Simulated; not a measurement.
## AlZn in the L10 ordering: electron–phonon coupling and resistivity

Aim: how strongly do electrons couple to phonons in AlZn in the L10 ordering, and what resistivity does that give?

Program: an electronic-structure code. Level of theory: DFT PBEsol, scalar-relativistic, plane waves, PAW. Results are calculated unless marked as measured.

The structure was built from a prototype and need not be the compound's stable phase.

### Step 1. Starting point

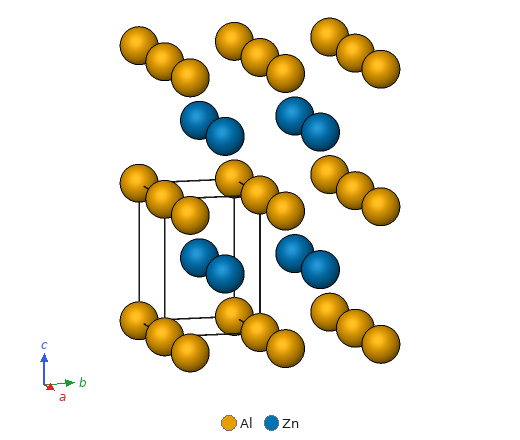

The cell as given, slightly off an axis (aluminium orange, zinc blue). 2×2×2 cells are drawn. Some periodic images of atoms are drawn too.

### Step 2. Relaxation

The structure is brought to rest under this functional.

input.yaml reads:

```yaml
crystal:
  lattice:
    - [2.82054, 0.0, 0.0]
    - [0.0, 2.82054, 0.0]
    - [0.0, 0.0, 3.98889]
  atoms:
    - { symbol: Al, position: [0.0, 0.0, 0.0] }
    - { symbol: Zn, position: [0.5, 0.5, 0.5] }
kpoints:
  mp_grid: { grid: [10, 10, 8] }
hamiltonian:
  xc: pbesol
scf:
  occupations: { method: gaussian, width: 0.1 }
output:
  forces: true
  stress: true
  eigenvalues: true
relax:
  adjacent_minimum: "off"
  f_tol: 0.005
  max_steps: 80
  cell: { stress_tol: 0.05 }
```

On the command line:

```sh
$ dft run input.yaml --threads 4 --pin off --max-ram 8192MiB --backend cpu --events-out ev --progress --plain --runs-dir out
```

Numbers of over 12 decimals in the logs are rounded to 6 here.

The program printed:

```text
Engine: dft, x86_64-unknown-linux-gnu
Pseudopotentials: kind: paw
Pseudopotential: Al, paw, valence charge 3, recommended cutoff 420 eV (normal), Al.paw
Pseudopotential: Zn, paw, valence charge 12, recommended cutoff 420 eV (normal), Zn.paw
Functional definition: PBEsol
  exchange = pbesol_x
  correlation = pbesol_c
Crystal: 2 atoms, lattice volume = 31.733 Å³
Basis set: ecut = 420 eV, 633 PW (Γ), exchange–correlation on 40×40×54 points (8 copies of the dense FFT grid, shifted against one another)
Bands: 12, of which v1, the nominal top of the filled ones, is band 8 counted from 1 (7 counted from 0)
Symmetry: 16 space group operations
Space group: P4/mmm (ITA 123), of the structure as read, at distance tolerance 3.2e-5 Å
k-points: 105 of 800
Non-local potential: Al, projectors of the file, l = 0: 2, l = 1: 2, l = 2: 1
Non-local potential: Zn, projectors of the file, l = 0: 2, l = 1: 2, l = 2: 3, l = 3: 1
PAW form: soft (Blöchl's): semilocal exchange-correlation on the pseudo side does not see the compensation charge
PAW frozen core: Al, regenerated for the run's functional, and the local potential with it (the file was generated under x = pbe(κ = 0.804, μ = 0.219515), c = pbe(β = 0.066725))
PAW frozen core: Zn, regenerated for the run's functional, and the local potential with it (the file was generated under x = pbe(κ = 0.804, μ = 0.219515), c = pbe(β = 0.066725))
PAW one-centre angular grid: Al, 110 points (default); XC on 64 Gauss nodes
PAW one-centre angular grid: Zn, 590 points (default); XC on 64 Gauss nodes
Initial density: superposition of atomic densities (neutral atoms: chi_scale 0, normalization atom), corrected by the library's trained network
Initial wavefunctions: pseudopotential atomic-orbital guess
Functional: x = pbesol(κ = 0.804, μ = 0.123457), c = pbesol(β = 0.046)
SCF iter   1: F=—  HF=-3805.377229 eV  |F-HF|=—  |Δ(HF+E_count)|=         —  Δρ=1.68e-3  dr2=8.39e-4  ethr=1.77e-3  ⟨swp⟩=5.0  Hψ=7156  notcnv=0
preconditioner: auto → none  [metal: Δε(μ)=0.033 eV  Ē_g=11.969 eV  σ=0.100 eV  W_gap=0.18  n_scr=6 (ndim 8)  ℏωp=25.5 eV  f_vac=0.000  D(μ)=0.88/eV (n_scr^D=6)  sad-step TF]
SCF iter   2: F=—  HF=-3805.376771 eV  |F-HF|=—  |Δ(HF+E_count)|=   4.58e-4  Δρ=8.37e-4  dr2=3.80e-4  ethr=5.59e-6  ⟨swp⟩=2.0  Hψ=2708  notcnv=0
SCF iter   3: F=—  HF=-3805.376722 eV  |F-HF|=—  |Δ(HF+E_count)|=   4.94e-5  Δρ=7.45e-4  dr2=1.63e-4  ethr=2.53e-6  ⟨swp⟩=2.5  Hψ=1897  notcnv=0
SCF iter   4: F=—  HF=-3805.376673 eV  |F-HF|=—  |Δ(HF+E_count)|=   4.89e-5  Δρ=1.56e-4  dr2=5.14e-6  ethr=1.09e-6  ⟨swp⟩=2.0  Hψ=1929  notcnv=0
SCF iter   5: F=—  HF=-3805.376668 eV  |F-HF|=—  |Δ(HF+E_count)|=   5.52e-6  Δρ=6.20e-5  dr2=7.27e-7  ethr=3.42e-8  ⟨swp⟩=2.0  Hψ=1951  notcnv=0
SCF iter   6: F=-3805.376667 eV  HF=-3805.376667 eV  |F-HF|=2.78e-8  |Δ(HF+E_count)|=   1.39e-7  Δρ=1.56e-5  dr2=4.37e-8  ethr=6.67e-10  ⟨swp⟩=4.2  Hψ=5269  notcnv=0
SCF 1 converged in 6 iterations: F = -3805.376667 eV  dr2 = 4.37e-8
  greatest PAW one-centre occupation: 0.981 electrons in one spin orbital (limit 2), on the Zn atom at site 1 (counted from 0), in its partial waves of l = 2
relax step   1: F+E_penalty+E_count = -3805.37666736 eV  Δ(F+E_penalty+E_count) = +0.000e0 eV  max|allowed force component| = 1.437e-29 eV/Å  Δτ_max = 0.0000 Å  P = -2.931 GPa  Ω = 31.733 Å³  (6 SCF iters, dr2 threshold 1.00e-7 eV, accepted)
Crystal: 2 atoms, lattice volume = 30.541 Å³
Basis set: ecut = 420 eV, 601 PW (Γ), exchange–correlation on 40×40×54 points (8 copies of the dense FFT grid, shifted against one another)
Initial density: handed on by an earlier stage of this run
Initial wavefunctions: those handed on with the density
iter 1 solved again at ethr=3.33e-5 eV; its pass at ethr=3.10e-3 eV (dr2=5.00e-3 eV) is discarded
SCF iter   1: F=—  HF=-3805.393838 eV  |F-HF|=—  |Δ(HF+E_count)|=         —  Δρ=4.82e-3  dr2=5.15e-3  ethr=3.33e-5  ⟨swp⟩=1.4  Hψ=10461  notcnv=0
preconditioner: auto → none  [metal: Δε(μ)=0.026 eV  Ē_g=12.139 eV  σ=0.100 eV  W_gap=0.14  n_scr=6 (ndim 8)  ℏωp=26.0 eV  f_vac=0.000  D(μ)=0.95/eV (n_scr^D=6)]
SCF iter   2: F=—  HF=-3805.393067 eV  |F-HF|=—  |Δ(HF+E_count)|=   7.71e-4  Δρ=2.60e-3  dr2=1.46e-3  ethr=3.33e-5  ⟨swp⟩=2.0  Hψ=2321  notcnv=0
SCF iter   3: F=—  HF=-3805.392207 eV  |F-HF|=—  |Δ(HF+E_count)|=   8.60e-4  Δρ=6.68e-4  dr2=1.03e-4  ethr=9.74e-6  ⟨swp⟩=2.0  Hψ=2498  notcnv=0
SCF iter   4: F=—  HF=-3805.392169 eV  |F-HF|=—  |Δ(HF+E_count)|=   3.84e-5  Δρ=6.04e-5  dr2=1.03e-6  ethr=6.84e-7  ⟨swp⟩=2.2  Hψ=1987  notcnv=0
SCF iter   5: F=-3805.392169 eV  HF=-3805.392169 eV  |F-HF|=2.85e-8  |Δ(HF+E_count)|=   2.50e-7  Δρ=2.71e-5  dr2=1.73e-7  ethr=1.33e-9  ⟨swp⟩=7.0  Hψ=6921  notcnv=0
SCF 2 converged in 5 iterations: F = -3805.392169 eV  dr2 = 1.73e-7
relax step   2: F+E_penalty+E_count = -3805.39216870 eV  Δ(F+E_penalty+E_count) = -1.550e-2 eV  max|allowed force component| = 6.212e-30 eV/Å  Δτ_max = 0.0000 Å  P = +0.100 GPa  Ω = 30.541 Å³  energy of the carried Pulay correction = +6.699e-4 eV  (5 SCF iters, dr2 threshold 2.00e-7 eV, accepted)
Crystal: 2 atoms, lattice volume = 30.573 Å³
iter 1 solved again at ethr=5.13e-8 eV; its pass at ethr=3.10e-3 eV (dr2=7.69e-6 eV) is discarded
SCF iter   1: F=—  HF=-3805.392186 eV  |F-HF|=—  |Δ(HF+E_count)|=         —  Δρ=1.44e-4  dr2=6.53e-6  ethr=5.13e-8  ⟨swp⟩=2.8  Hψ=9907  notcnv=0
preconditioner: auto → none  [metal: Δε(μ)=0.004 eV  Ē_g=12.213 eV  σ=0.100 eV  W_gap=0.02  n_scr=6 (ndim 8)  ℏωp=26.0 eV  f_vac=0.000  D(μ)=0.98/eV (n_scr^D=6)]
SCF iter   2: F=—  HF=-3805.392203 eV  |F-HF|=—  |Δ(HF+E_count)|=   1.76e-5  Δρ=7.99e-5  dr2=1.42e-6  ethr=4.35e-8  ⟨swp⟩=2.0  Hψ=1994  notcnv=0
SCF iter   3: F=—  HF=-3805.392203 eV  |F-HF|=—  |Δ(HF+E_count)|=   7.08e-7  Δρ=3.38e-5  dr2=2.40e-7  ethr=9.49e-9  ⟨swp⟩=2.0  Hψ=2005  notcnv=0
SCF iter   4: F=-3805.392203 eV  HF=-3805.392203 eV  |F-HF|=3.05e-9  |Δ(HF+E_count)|=   3.59e-8  Δρ=7.55e-6  dr2=1.33e-8  ethr=5.22e-10  ⟨swp⟩=5.0  Hψ=5205  notcnv=0
SCF 3 converged in 4 iterations: F = -3805.392203 eV  dr2 = 1.33e-8
relax step   3: F+E_penalty+E_count = -3805.39220266 eV  Δ(F+E_penalty+E_count) = -3.396e-5 eV  max|allowed force component| = 2.302e-29 eV/Å  Δτ_max = 0.0000 Å  P = +0.010 GPa  Ω = 30.573 Å³  energy of the carried Pulay correction = +6.519e-4 eV  (4 SCF iters, dr2 threshold 7.84e-8 eV, accepted)
[...]
relax step   4: F+E_penalty+E_count = -3805.39220938 eV  Δ(F+E_penalty+E_count) = -6.725e-6 eV  max|allowed force component| = 2.465e-32 eV/Å  Δτ_max = 0.0000 Å  P = -0.001 GPa  Ω = 30.577 Å³  energy of the carried Pulay correction = +6.497e-4 eV  (4 SCF iters, dr2 threshold 6.60e-9 eV, accepted)
Initial wavefunctions: pseudopotential atomic-orbital guess (no wavefunctions were taken with the density)
iter 1 solved again at ethr=2.65e-7 eV; its pass at ethr=3.10e-3 eV (dr2=3.98e-5 eV) is discarded
SCF iter   1: F=—  HF=-3805.391627 eV  |F-HF|=—  |Δ(HF+E_count)|=         —  Δρ=5.89e-5  dr2=2.60e-7  ethr=2.65e-7  ⟨swp⟩=2.4  Hψ=10064  notcnv=0
SCF iter   2: F=—  HF=-3805.391646 eV  |F-HF|=—  |Δ(HF+E_count)|=   1.91e-5  Δρ=6.59e-5  dr2=6.05e-7  ethr=1.74e-9  ⟨swp⟩=2.0  Hψ=2046  notcnv=0
SCF iter   3: F=—  HF=-3805.391646 eV  |F-HF|=—  |Δ(HF+E_count)|=   6.98e-8  Δρ=2.33e-5  dr2=1.36e-7  ethr=1.74e-9  ⟨swp⟩=2.0  Hψ=2030  notcnv=0
SCF iter   4: F=—  HF=-3805.391646 eV  |F-HF|=—  |Δ(HF+E_count)|=   8.64e-8  Δρ=3.45e-6  dr2=2.15e-9  ethr=9.04e-10  ⟨swp⟩=2.0  Hψ=2005  notcnv=0
SCF iter   5: F=—  HF=-3805.391646 eV  |F-HF|=—  |Δ(HF+E_count)|=  1.32e-11  Δρ=1.08e-6  dr2=1.11e-10  ethr=1.43e-11  ⟨swp⟩=2.3  Hψ=1764  notcnv=0
SCF iter   6: F=-3805.391646 eV  HF=-3805.391646 eV  |F-HF|=0.00e0  |Δ(HF+E_count)|=  9.28e-11  Δρ=9.36e-8  dr2=1.14e-12  ethr=1.00e-12  ⟨swp⟩=5.0  Hψ=4739  notcnv=0
SCF 5 converged in 6 iterations: F = -3805.391646 eV  dr2 = 1.14e-12
relax step   5: F+E_penalty+E_count = -3805.39164575 eV  Δ(F+E_penalty+E_count) = +5.636e-4 eV  max|allowed force component| = 1.578e-30 eV/Å  Δτ_max = 0.0000 Å  P = -0.025 GPa  Ω = 30.577 Å³  stress off target by 4.32e-2 GPa  SCF on the basis re-selected at this cell (its energy is not comparable with the rows above)  (6 SCF iters)
basis re-selected at this cell: Δ(F+E_penalty+E_count) = +5.636e-4 eV, ΔP = -0.024 GPa vs the last step (what re-selecting the basis moved, of the pressure what is left beyond the Pulay correction that the steps carried, after the strain that the cell walked since its last selection, with what the two solves' SCF thresholds leave and, on support functions, any second-order correction that the steps lacked; it is no m [...]
SCF converged after 6 iterations
Free energy (F): -3805.391646 eV
Harris-Foulkes:  -3805.391646 eV  (|F-HF|=0.00e0)
Internal energy: -3805.386668 eV  (E = F + TS)
E sigma→0 (E₀):  -3805.389157 eV
Entropy (-TS):   -0.004978 eV (-2.489 meV/atom)
Fermi energy:    9.832711 eV
--- Per-component energies (eV) ---
  E_band       = 49.357839
  E_kinetic    = 154.720663
  E_local      = -1852.205121  (includes V_loc(G=0)·N_el)
  E_nonlocal   = 620.986122
  E_hartree    = 800.720615
  E_xc         = -176.378024
  E_vxc        = -83.305428  (∫ρ·V_xc dr)
  E_paw        = -2241.187760  (= ΣΔE_a)
  E_vpaw       = -392.279246  (= ΣTr[D̂ρ^β])
  E_aug_tail   = -0.000356  (compensation charges beyond the density's cutoff)
  E_ewald      = -1112.859301
  E_core_change = 0.816494  (= ΣΔE_core)
  E_smearing   = -0.004978  (= −TS)
  E_closure    = -0.000000  (closes the sum)
  Σ components = -3805.391646   (vs F -3805.391646, Δ=0.00e0)
--- Forces (eV/Å), atoms counted from 1 ---
  atom   1  Al     0.00000000     0.00000000     0.00000000
  atom   2  Zn     0.00000000    -0.00000000     0.00000000
  max |Σ_I F_I| component: 3.16e-30 eV/Å
--- Stress (GPa, compression-positive) ---
       -0.015493       0.000000       0.000000
        0.000000      -0.015493       0.000000
        0.000000       0.000000      -0.043202
  P = ⅓ Tr σ = -0.0247 GPa (-0.247 kbar)
--- Band table (eV; the first three rows and the last of 105) ---
  k-point 0: bands = [... 4 lower, 2.4412, 2.6092, 7.9112, 10.2182, 16.4137, 16.4137, 17.0823, 20.5207]
  k-point 1: bands = [... 4 lower, 2.4368, 2.6095, 6.5101, 11.8921, 16.5780, 16.5780, 17.1373, 20.6255]
  k-point 2: bands = [... 4 lower, 2.4263, 2.6101, 4.6473, 14.5753, 17.0658, 17.0658, 17.2824, 20.9287]
  k-point 104: bands = [... 4 lower, 2.8418, 10.2878, 10.2878, 10.2943, 10.2943, 10.6206, 11.4834, 12.3043]
--- Relaxed structure (4 steps of the walk, 4 accepted, 1 SCFs on fresh bases) ---
  F+E_penalty+E_count = -3805.39164575 eV   max|allowed force component| = 1.578e-30 eV/Å   (the final SCF, on the basis selected at the relaxed cell)
  cell:  # Å, volume = 30.5768 Å³
    - [2.809563, 0, 0.0]
    - [0, 2.809563, 0.0]
    - [0.0, 0.0, 3.873597]
  atoms:
    - { symbol: Al, position: [0, 0, 0.0] }
    - { symbol: Zn, position: [0.5, 0.5, 0.500000] }
```

Elapsed: 2.6 s, on 4 threads of Intel Xeon Platinum 8488C (Sapphire Rapids), shared host; peak memory 0.42 GiB.

Step by step:

```
step  energy less that of the first step (eV)  largest force component (eV/Å)  pressure (GPa)  volume (Å³)
   1                                   0.0000                          0.0000           -2.93        31.73
   2                                  -0.0155                          0.0000            0.10        30.54
   3                                  -0.0155                          0.0000            0.01        30.57
   4                                  -0.0155                          0.0000            0.00        30.58
  5*                                  -0.0150                          0.0000           -0.02        30.58
```

Relaxation steps marked * repeat the geometry before them on a plane-wave basis chosen anew for their cell, so energy and pressure can jump there.

Forces are held to the 16 operations that the run works with; a distortion that breaks them can't arise in this run.

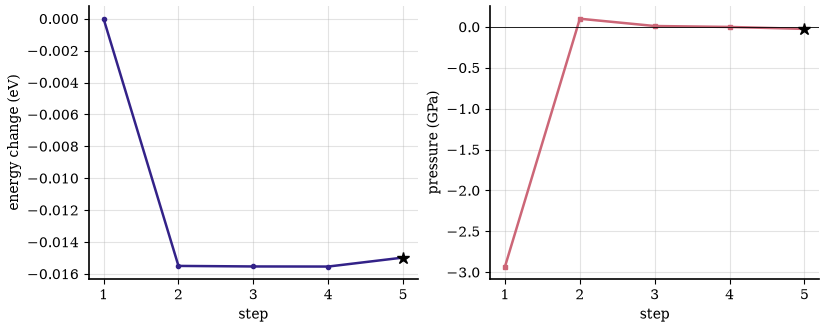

Energy and pressure along the relaxation. Stars mark steps on a basis chosen anew.

```
conventional cell, symmetrised  before  after  change
                         a (Å)   2.821  2.810  -0.4 %
                         b (Å)   2.821  2.810  -0.4 %
                         c (Å)   3.989  3.874  -2.9 %
              volume (Å³/atom)   15.87  15.29  -3.6 %
```

The relaxed structure:

```xyz
2
Lattice="2.8096 0.0000 0.0000 0.0000 2.8096 0.0000 0.0000 0.0000 3.8736" Properties=species:S:1:pos:R:3 pbc="T T T"
Al    0.0000    0.0000    0.0000
Zn    1.4048    1.4048    1.9368
```

This step gave:

| Property | Result |
| --- | --- |
| pressure | -0.02473 GPa |
| volume per atom | 15.29 Å³ |
| metallic on mesh | yes |
| gap on the k-mesh | 0 eV |

The largest force is now zero by symmetry and the largest stress component 0.043 GPa.

### Step 3. Relaxing tightly for phonons

No force is left; the cell is relaxed once more with another smearing and tight thresholds.

input.yaml, the sections that differ from step 2:

```yaml
crystal:
  lattice:
    - [2.8095630772, 0.0, 0.0]
    - [0.0, 2.8095630772, 0.0]
    - [0.0, 0.0, 3.8735969992]
  atoms:
    - { symbol: Al, position: [0.0, 0.0, 0.0] }
    - { symbol: Zn, position: [0.5, 0.5, 0.5] }
scf:
  occupations: { method: methfessel_paxton, width: 0.2 }
relax:
  adjacent_minimum: "off"
  f_tol: 0.001
  max_steps: 60
  cell: { stress_tol: 0.01 }
# kpoints, hamiltonian, output: as in step 2
```

The program printed:

```text
[the first part of the log is left out]
  E_xc         = -176.385564
  E_vxc        = -83.315136  (∫ρ·V_xc dr)
  E_paw        = -2241.174801  (= ΣΔE_a)
  E_vpaw       = -392.257202  (= ΣTr[D̂ρ^β])
  E_aug_tail   = -0.000357  (compensation charges beyond the density's cutoff)
  E_ewald      = -1113.283332
  E_core_change = 0.816494  (= ΣΔE_core)
  E_smearing   = -0.002216  (= −TS)
  E_closure    = -0.000000  (closes the sum)
  Σ components = -3805.390213   (vs F -3805.390213, Δ=0.00e0)
[...]
--- Stress (GPa, compression-positive) ---
       -0.003183      -0.000000      -0.000000
       -0.000000      -0.003183      -0.000000
       -0.000000      -0.000000      -0.006088
  P = ⅓ Tr σ = -0.0042 GPa (-0.042 kbar)
--- Band table (eV; the first three rows and the last of 105) ---
[...]
--- Relaxed structure (3 steps of the walk, 3 accepted, 1 SCFs on fresh bases) ---
[...]
cell:  # Å, volume = 30.5668 Å³
    - [2.811506, 0, 0]
    - [0, 2.811506, 0]
    - [0, 0, 3.866985]
  atoms:
    - { symbol: Al, position: [0, 0, 0] }
    - { symbol: Zn, position: [0.5, 0.5, 0.5] }
```

The job ended after 2 s (4 threads; peak memory 0.42 GiB; 6.9 s of CPU time).

Relaxation path:

```
step  energy less that of the first step (eV)  largest force component (eV/Å)  pressure (GPa)  volume (Å³)
   1                                   0.0000                          0.0000           -0.04        30.58
   2                                   0.0000                          0.0000            0.00        30.57
   3                                   0.0000                          0.0000            0.00        30.57
   4                                   0.0000                          0.0000            0.00        30.57
```

The log counts 1 steps on a newly chosen plane-wave basis, not all of them marked here; energy and pressure can jump at such steps.

```
conventional cell, symmetrised  before  after  change
                         a (Å)   2.810  2.812  +0.1 %
                         b (Å)   2.810  2.812  +0.1 %
                         c (Å)   3.874  3.867  -0.2 %
              volume (Å³/atom)   15.29  15.28  -0.0 %
```

Final coordinates:

```xyz
2
Lattice="2.8115 0.0000 0.0000 0.0000 2.8115 0.0000 0.0000 0.0000 3.8670" Properties=species:S:1:pos:R:3 pbc="T T T"
Al    0.0000    0.0000    0.0000
Zn    1.4058    1.4058    1.9335
```

This step gave:

| Item | Value |
| --- | --- |
| pressure | -0.004151 GPa |
| volume per atom | 15.28 Å³ |

The largest force is now zero by symmetry and the largest stress component 0.0061 GPa, small enough for phonons.

[end of part 1 of 4]

[Logs are printed without paths, hosts, clocks, repeated set-up lines and the standing remarks that a program may print on its own settings, such as how far it seeks lower states.]

[Hosts, paths, dates, database ids (printed as entryN), source tags and the programs' standing remarks are cut or masked in the printed files.]
